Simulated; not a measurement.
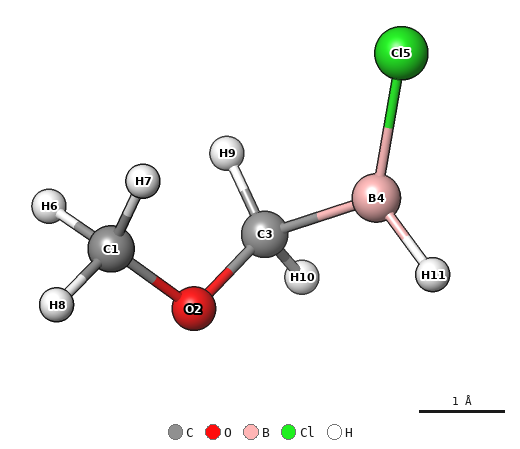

C$_{2}$H$_{6}$BClO (coarse preliminary run), before the relaxation. Style: ball-and-stick. Shown from a free direction.

The start comes from a force field.

Theory: RKS PBE-D4/def2-SVP.

Input file:
```yaml
crystal:
  periodic: [false, false, false]
  atoms:
    - {symbol: C, position_ang: [-1.329000, 0.342500, -0.695700]}
    - {symbol: O, position_ang: [-0.687800, -0.802700, -0.389000]}
    - {symbol: C, position_ang: [0.667100, -0.539400, -0.266100]}
    - {symbol: B, position_ang: [1.138600, -0.270700, 1.273400]}
    - {symbol: Cl, position_ang: [1.842200, 1.303000, 1.774100]}
    - {symbol: H, position_ang: [-1.095200, 0.764900, -1.722000]}
    - {symbol: H, position_ang: [-1.171600, 1.183100, 0.056100]}
    - {symbol: H, position_ang: [-2.426800, 0.187600, -0.724600]}
    - {symbol: H, position_ang: [1.066800, 0.319100, -0.843800]}
    - {symbol: H, position_ang: [1.257200, -1.443800, -0.553100]}
    - {symbol: H, position_ang: [0.803900, -1.100600, 2.111200]}
basis:
  gaussian: {orbitals: def2-SVP}
hamiltonian: {xc: pbe, dispersion: d4}
relax: {f_tol: 0.03, max_steps: 200}
```

Run as
```bash
dft run in.yaml --threads 4 --pin off --events-out ev --progress --plain --max-ram 10444MiB
```

Question: What does the optimiser find from here?

Answer: The largest moves after the best rigid fit, 1.12 Å, are those of Cl5 and H11. Largest moves by element: Cl 1.12 Å, H 1.12 Å, O 0.26 Å, B 0.25 Å, C 0.15 Å. Among the contacts that change: C3–B4 1.632 → 1.572 Å, C1–O2 1.348 → 1.405 Å, B4–Cl5 1.795 → 1.762 Å, O2–C3 1.386 → 1.418 Å. Bond angles that change, for instance: B4–C3–H9 105.1° → 111.9°, C3–B4–H11 117.0° → 123.5°, H6–C1–H8 103.4° → 108.6°. Among other motions, groups turn about C3–B4 by about 55°, O2–C3 by about 20°. Over 10 geometry steps the energy falls by 0.469 eV. Largest force component: 2.6 eV/Å at the start, 0.021 eV/Å at the end. The run took 9.5 s on 4 threads of Intel Xeon Platinum 8488C (shared host).

Final geometry:

```xyz
11

C    -1.4358    0.2540   -0.6636
O    -0.5477   -0.8337   -0.6046
C     0.7723   -0.4320   -0.2789
B     1.0093   -0.0628    1.2309
Cl    2.6026    0.4804    1.7508
H    -1.1580    0.9829   -1.4667
H    -1.4800    0.8205    0.3006
H    -2.4465   -0.1425   -0.8819
H     1.1516    0.3676   -0.9710
H     1.4364   -1.3072   -0.4864
H     0.1611   -0.1841    2.0913
```

The end point in the same view:

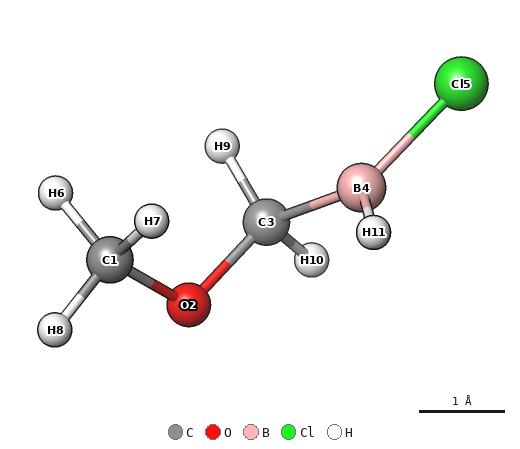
